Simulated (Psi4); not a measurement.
Run report: CH₂S, single-point calculation

- system: CH₂S
- method: BP86/pcseg-2, RKS (Psi4 1.11)

The geometry comes from this level: PBE0-D4/def2-TZVP.

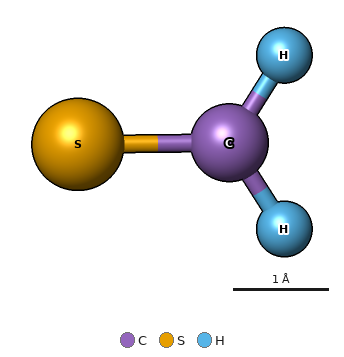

The structure (ball-and-stick view, seen on its broad side). Bond lengths as drawn: C–H 1.09 Å and C–S 1.60 Å.

The input (ch2s.inp)
```
memory 1600 mb

molecule {
  0 1
  C     -0.18160268    -0.06338141    -0.07594809
  S      2.47249876     0.86273556     1.03388806
  H     -1.83692718    -0.33502954     1.12075877
  H     -0.45395001    -0.46432461    -2.07869874
  units bohr
  symmetry c1
}

set {
  basis pcseg-2
  reference rks
  puream true
  scf_type pk
  dft_radial_points 99
  dft_spherical_points 590
}

result = energy('bp86')
```

Launched with:
```bash
psi4 -i ch2s.inp -o ch2s.out -n 1
```

Log
```
Psi4 1.11 release

   => Loading Basis Set <=

    Name: PCSEG-2
    Role: ORBITAL
    Keyword: BASIS

         ---------------------------------------------------------
                                   SCF
                              RKS Reference
                        1 Threads,   1525 MiB Core
         ---------------------------------------------------------

  ==> Geometry <==

    Molecular point group: c1
    Full point group: C1

    Geometry (in Bohr), charge = 0, multiplicity = 1:

       Center              X                  Y                   Z               Mass
    ------------   -----------------  -----------------  -----------------  -----------------
         C           -1.802967444047    -0.629124960368    -0.753927534069    12.000000000000
         S            0.851133995953     0.296992009632     0.355908615931    31.972071174400
         H           -3.458291944047    -0.900773090368     0.442779325931     1.007825032230
         H           -2.075314774047    -1.030068160368    -2.756678184069     1.007825032230

  Running in c1 symmetry.

  Rotational constants: A =      9.81965  B =      0.59830  C =      0.56394 [cm^-1]
  Rotational constants: A = 294385.60235  B =  17936.71734  C =  16906.60899 [MHz]
  Nuclear repulsion =   45.028301976666789

  Charge       = 0
  Multiplicity = 1
  Electrons    = 24
  Nalpha       = 12
  Nbeta        = 12

  ==> Algorithm <==

  SCF Algorithm Type is PK.
  DIIS enabled.
  MOM disabled.
  Fractional occupation disabled.
  Guess Type is SAD.
  Energy threshold   = 1.00e-06
  Density threshold  = 1.00e-06
  Integral threshold = 1.00e-12

  ==> Primary Basis <==

  Basis Set: PCSEG-2
    Blend: PCSEG-2
    Number of shells: 34
    Number of basis functions: 92
    Number of Cartesian functions: 104
    Spherical Harmonics?: true
    Max angular momentum: 3

  ==> DFT Potential <==

   => LibXC <=

    Version 7.1.2

   => Composite Functional: BP86 <=

    BP86 GGA Exchange-Correlation Functional

    Deriv               =              1
    GGA                 =           TRUE
    Meta                =          FALSE

    Exchange Hybrid     =          FALSE
    MP2 Hybrid          =          FALSE

   => Exchange Functionals <=

    1.0000     XC_GGA_X_B88

   => Correlation Functionals <=

    1.0000     XC_GGA_C_P86

   => LibXC Density Thresholds  <==

    XC_GGA_C_P86:  1.00E-15
    XC_GGA_X_B88:  1.00E-15

   => Molecular Quadrature <=

    Radial Scheme          =       TREUTLER
    Pruning Scheme         =           NONE
    Nuclear Scheme         =       TREUTLER

    Blocking Scheme        =         OCTREE
    BS radius alpha        =              1
    Pruning alpha          =              1
    Radial Points          =             99
    Spherical Points       =            590
    Total Points           =         223475
    Total Blocks           =           1690
    Max Points             =            256
    Max Functions          =             92
    Weights Tolerance      =       1.00E-15

  ==> Integral Setup <==

  Using in-core PK algorithm.
   Calculation information:
      Number of atoms:                   4
      Number of AO shells:              34
      Number of primitives:             67
      Number of atomic orbitals:       104
      Number of basis functions:        92

      Integral cutoff                 1.00e-12
      Number of threads:                 1

  Performing in-core PK
  Using 18305562 doubles for integral storage.
  We computed 174952 shell quartets total.
  Whereas there are 177310 unique shell quartets.

  ==> DiskJK: Disk-Based J/K Matrices <==

    J tasked:                  Yes
    K tasked:                   No
    wK tasked:                  No
    Memory [MiB]:              616
    Schwarz Cutoff:          1E-12

  Cached 100.0% of DFT collocation blocks in 0.516 [GiB].

  Minimum eigenvalue in the overlap matrix is 2.5455394385E-03.
  Reciprocal condition number of the overlap matrix is 4.1291396261E-04.
    Using symmetric orthogonalization.

  ==> Pre-Iterations <==

  SCF Guess: Superposition of Atomic Densities via on-the-fly atomic UHF (no occupation information).

   -------------------------
    Irrep   Nso     Nmo
   -------------------------
     A         92      92
   -------------------------
    Total      92      92
   -------------------------

  ==> Iterations <==

                        Total Energy        Delta E     RMS |[F,P]|

   @RKS iter SAD:  -437.23184952925249   -4.37232e+02   0.00000e+00
   @RKS iter   1:  -437.17282195350350    5.90276e-02   9.20499e-03 DIIS/ADIIS
   @RKS iter   2:  -436.25937251076562    9.13449e-01   1.44212e-02 DIIS/ADIIS
   @RKS iter   3:  -437.51077899043577   -1.25141e+00   2.48939e-03 DIIS/ADIIS
   @RKS iter   4:  -437.52847857787725   -1.76996e-02   1.54552e-03 DIIS/ADIIS
   @RKS iter   5:  -437.54049334091309   -1.20148e-02   4.85591e-04 DIIS/ADIIS
   @RKS iter   6:  -437.54164558248169   -1.15224e-03   4.34625e-05 DIIS
   @RKS iter   7:  -437.54165746934342   -1.18869e-05   6.29384e-06 DIIS
   @RKS iter   8:  -437.54165774198214   -2.72639e-07   1.25654e-06 DIIS
   @RKS iter   9:  -437.54165775339322   -1.14111e-08   1.40569e-07 DIIS
  Energy and wave function converged.

  ==> Post-Iterations <==

   Electrons on quadrature grid:
      Ntotal   =   23.9999999772 ; deviation = -2.280e-08

    Orbital Energies [Eh]
    ---------------------

    Doubly Occupied:

       1A    -88.089101     2A     -9.971070     3A     -7.682544
       4A     -5.704234     5A     -5.701020     6A     -5.692245
       7A     -0.738251     8A     -0.551143     9A     -0.423191
      10A     -0.363469    11A     -0.302990    12A     -0.205521

    Virtual:

      13A     -0.134007    14A      0.007076    15A      0.051181
      16A      0.070616    17A      0.110507    18A      0.155210
      19A      0.186997    20A      0.199040    21A      0.251549
      22A      0.262622    23A      0.267508    24A      0.305425
      25A      0.305868    26A      0.461534    27A      0.463094
      28A      0.485058    29A      0.620702    30A      0.622572
      31A      0.624363    32A      0.744475    33A      0.892840
      34A      0.901176    35A      0.929123    36A      0.967096
      37A      0.973228    38A      1.168870    39A      1.230462
      40A      1.234575    41A      1.244635    42A      1.339399
      43A      1.385758    44A      1.609323    45A      1.619544
      46A      1.722375    47A      1.737206    48A      1.791539
      49A      1.859174    50A      1.861251    51A      1.861646
      52A      1.944956    53A      1.982499    54A      2.064673
      55A      2.067017    56A      2.269053    57A      2.398059
      58A      2.485149    59A      3.094491    60A      3.118333
      61A      3.262525    62A      3.274121    63A      3.288803
      64A      3.322915    65A      3.430276    66A      3.508494
      67A      3.648318    68A      3.671611    69A      3.806778
      70A      3.831217    71A      3.850096    72A      4.007125
      73A      4.030250    74A      4.119644    75A      4.121089
      76A      4.234553    77A      4.306193    78A      4.306456
      79A      4.313959    80A      4.409086    81A      4.484639
      82A      4.613369    83A      4.629996    84A      5.109265
      85A      5.120736    86A      5.249137    87A      5.417506
      88A      5.486151    89A      5.659663    90A      5.746164
      91A      5.938559    92A     25.865957

    Final Occupation by Irrep:
              A
    DOCC [    12 ]
    NA   [    12 ]
    NB   [    12 ]

  @RKS Final Energy:  -437.54165775339322

   => Energetics <=

    Nuclear Repulsion Energy =             45.0283019766667891
    One-Electron Energy =                -691.6364063578707828
    Two-Electron Energy =                 240.9197894228513803
    DFT Exchange-Correlation Energy =     -31.8533427950406001
    Empirical Dispersion Energy =           0.0000000000000000
    VV10 Nonlocal Energy =                  0.0000000000000000
    Total Energy =                       -437.5416577533932241

Computation Completed

Properties will be evaluated at   0.000000,   0.000000,   0.000000 [a0]

Properties computed using the SCF density matrix

 Multipole Moments:

 ------------------------------------------------------------------------------------
     Multipole            Electronic (a.u.)      Nuclear  (a.u.)        Total (a.u.)
 ------------------------------------------------------------------------------------

 L = 1.  Multiply by 2.5417464519 to convert [e a0] to [Debye]
 Dipole X            :          2.1479188           -2.7332674           -0.5853487
 Dipole Y            :          0.7494751           -0.9537189           -0.2042438
 Dipole Z            :          0.8981582           -1.1429262           -0.2447680
 Magnitude           :                                                    0.6665283

 ------------------------------------------------------------------------------------

	total time  =          8 seconds =       0.13 minutes

    Psi4 run time: 0:00:08.09
```

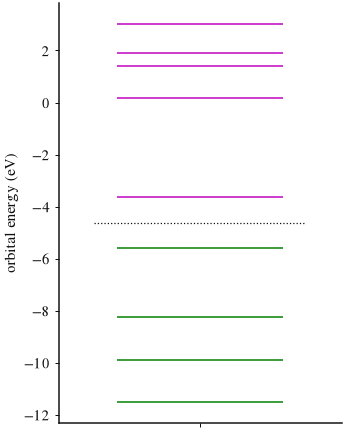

Orbital energies near the frontier; the dotted line parts filled from empty levels, and levels within 0.02 eV of each other stand side by side. Highest filled −5.59 eV, lowest empty −3.65 eV, 1.94 eV apart.

Key numbers

```csv
quantity,value
outcome,converged
total energy,−437.541658 hartree
basis functions,92
HOMO,−5.59 eV
LUMO,−3.65 eV
dipole moment,1.69 D
hardware,"1 thread of Intel Xeon @ 2.70GHz, 189 GiB of memory available, shared host"
wall time,9.6 s
peak memory,0.91 GiB
```
